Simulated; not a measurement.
# BF3H4OSi (SMILES F[B-](F)(F)[OH+][SiH3]) at SC-NEVPT2(2,2)/cc-pV(D+d)Z

What is the energy change on altering one bond length of BF3H4OSi at SC-NEVPT2(2,2)/cc-pV(D+d)Z? 

The calculation is run with an electronic-structure code.

### 1 The system as given

BF3H4OSi has 10 atoms, charge 0, and is taken as a singlet. As SMILES, `F[B-](F)(F)[OH+][SiH3]`. Geometry: relaxed at PBE0-D4/def2-TZVP.

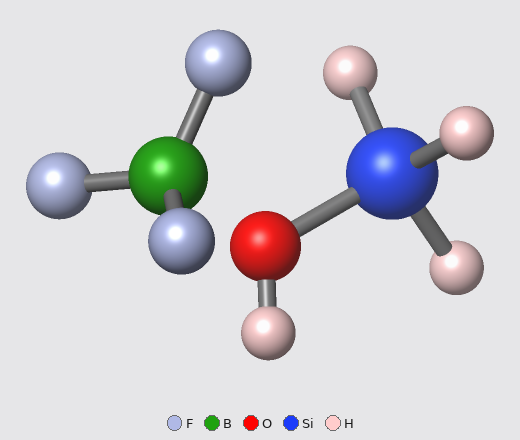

The structure, seen from a chosen angle (fluorine light blue, boron green, oxygen red, silicon blue, hydrogen pink).

### 2 A single-point energy at SC-NEVPT2(2,2)/cc-pV(D+d)Z

Input file in.yaml:

```yaml
crystal:
  periodic: [false, false, false]
  atoms:
    - {symbol: F, position_ang: [-1.226000, -1.852000, -1.084700]}
    - {symbol: B, position_ang: [-0.122800, -1.082100, -1.072400]}
    - {symbol: F, position_ang: [0.896500, -1.520800, -0.281100]}
    - {symbol: F, position_ang: [0.242000, -0.564000, -2.268200]}
    - {symbol: O, position_ang: [-0.585800, 0.295600, -0.194600]}
    - {symbol: Si, position_ang: [0.325100, 0.812600, 1.153700]}
    - {symbol: H, position_ang: [-1.024100, 0.954600, -0.741100]}
    - {symbol: H, position_ang: [0.175700, -0.222200, 2.189800]}
    - {symbol: H, position_ang: [-0.324300, 2.085700, 1.546700]}
    - {symbol: H, position_ang: [1.726700, 1.041600, 0.754800]}
basis:
  gaussian: {orbitals: cc-pV_D+d_Z.json}
magnetization: {spin_polarized: false, initial_magnetization: 0}
hamiltonian: {pseudopotentials: {relativity: none}}
correlation:
  method: sc_nevpt2
  active_space: {window: {electrons: 2, orbitals: 2}, fixed_orbitals: true}
  frozen_orbitals: {B: 1, F: 1, H: 0, O: 1, Si: 5}
accuracy: high
```

The basis set cc-pV(D+d)Z is read from a file made from the Basis Set Exchange's data (not shown).

Launch:

```
$ dft run in.yaml --threads 1 --pin off --max-ram 2610MiB --events-out events.jsonl --progress --plain --runs-dir runs
```

The program printed:

```text
Warning: RAYON_NUM_THREADS=1 ignored (pool sized by the plan → 1); use --threads N
Functional definition: HF
  name "HF"
  exchange = exact_x
  correlation = 0
2644 factors; integrals over basis functions are off by at most 3.9e-9 eV
mean field evaluation 1: about -18755.2782 eV, gradient 4.2e1 eV
mean field evaluation 2: about -18755.4010 eV, gradient 4.3e1 eV
mean field evaluation 4: about -18758.8906 eV, gradient 2.8e0 eV
mean field evaluation 8: about -18758.9272 eV, gradient 1.2e-1 eV
mean field evaluation 16: about -18758.9272 eV, gradient 7.2e-9 eV
mean field -18758.92721015 eV, -689.3778597153 hartree, gradient 7.2e-9 eV, S^2 0.000000; 0 other end points of the search recorded, 0 dependent functions left out
reference -18758.92721015 eV, -689.3778597153 hartree; 29, 29 occupied and 84, 84 virtual orbitals, 2644 factors
state -18758.93020032 eV, -689.3779696022 hartree
state -18758.93020032 eV, -689.3779696022 hartree; corrected -18784.42689823 eV, -690.3149559680 hartree
Total energy: -18784.42689823 eV, -690.3149559680 hartree
```

It took 4.8 s on 1 thread of Intel Xeon 6975P-C (Granite Rapids), shared host; peak memory 0.43 GiB.

### 3 The distorted shape at the same level

Input file in.yaml:

```yaml
crystal:
  periodic: [false, false, false]
  atoms:
    - {symbol: F, position_ang: [-1.633716, -1.676522, -1.401217]}
    - {symbol: B, position_ang: [-0.530516, -0.906622, -1.388917]}
    - {symbol: F, position_ang: [0.896500, -1.520800, -0.281100]}
    - {symbol: F, position_ang: [-0.165716, -0.388522, -2.584717]}
    - {symbol: O, position_ang: [-0.993516, 0.471078, -0.511117]}
    - {symbol: Si, position_ang: [-0.082616, 0.988078, 0.837183]}
    - {symbol: H, position_ang: [-1.431816, 1.130078, -1.057617]}
    - {symbol: H, position_ang: [-0.232016, -0.046722, 1.873283]}
    - {symbol: H, position_ang: [-0.732016, 2.261178, 1.230183]}
    - {symbol: H, position_ang: [1.318984, 1.217078, 0.438283]}
basis:
  gaussian: {orbitals: cc-pV_D+d_Z.json}
magnetization: {spin_polarized: false, initial_magnetization: 0}
hamiltonian: {pseudopotentials: {relativity: none}}
correlation:
  method: sc_nevpt2
  active_space: {window: {electrons: 2, orbitals: 2}, fixed_orbitals: true}
  frozen_orbitals: {B: 1, F: 1, H: 0, O: 1, Si: 5}
accuracy: high
```

The basis set cc-pV(D+d)Z is read from a file made from the Basis Set Exchange's data (not shown).

Launch:

```
$ dft run in.yaml --threads 1 --pin off --max-ram 2610MiB --events-out events.jsonl --progress --plain --runs-dir runs
```

The program printed:

```text
Warning: RAYON_NUM_THREADS=1 ignored (pool sized by the plan → 1); use --threads N
[... 4 set-up lines as earlier in the session ...]
2638 factors; integrals over basis functions are off by at most 3.9e-9 eV
mean field evaluation 1: about -18751.8104 eV, gradient 4.7e1 eV
mean field evaluation 2: about -18751.9087 eV, gradient 4.7e1 eV
mean field evaluation 4: about -18756.3556 eV, gradient 3.5e0 eV
mean field evaluation 8: about -18756.4138 eV, gradient 9.6e-2 eV
mean field evaluation 16: about -18756.4139 eV, gradient 2.2e-8 eV
mean field -18756.41385471 eV, -689.2854956066 hartree, gradient 2.2e-8 eV, S^2 0.000000; 0 other end points of the search recorded, 0 dependent functions left out
reference -18756.41385471 eV, -689.2854956066 hartree; 29, 29 occupied and 84, 84 virtual orbitals, 2638 factors
state -18756.41550215 eV, -689.2855561491 hartree
state -18756.41550215 eV, -689.2855561491 hartree; corrected -18782.29247817 eV, -690.2365174776 hartree
Total energy: -18782.29247817 eV, -690.2365174776 hartree
```

It took 4.8 s on 1 thread of Intel Xeon 6975P-C (Granite Rapids), shared host; peak memory 0.42 GiB.

### 4 Summary of results

At SC-NEVPT2(2,2)/cc-pV(D+d)Z:

| quantity | value |
| --- | --- |
| first shape: total energy | -690.31496 Eh |
| distorted shape: total energy | -690.23652 Eh |
| energy change with the B2–F3 bond stretched from 1.363 to 1.908 Å | 2.134 eV |

With the B2–F3 bond stretched from 1.363 to 1.908 Å the energy rises by 2.13 eV (206 kJ/mol). The first shape isn't relaxed at this level, so the change isn't measured from a minimum.
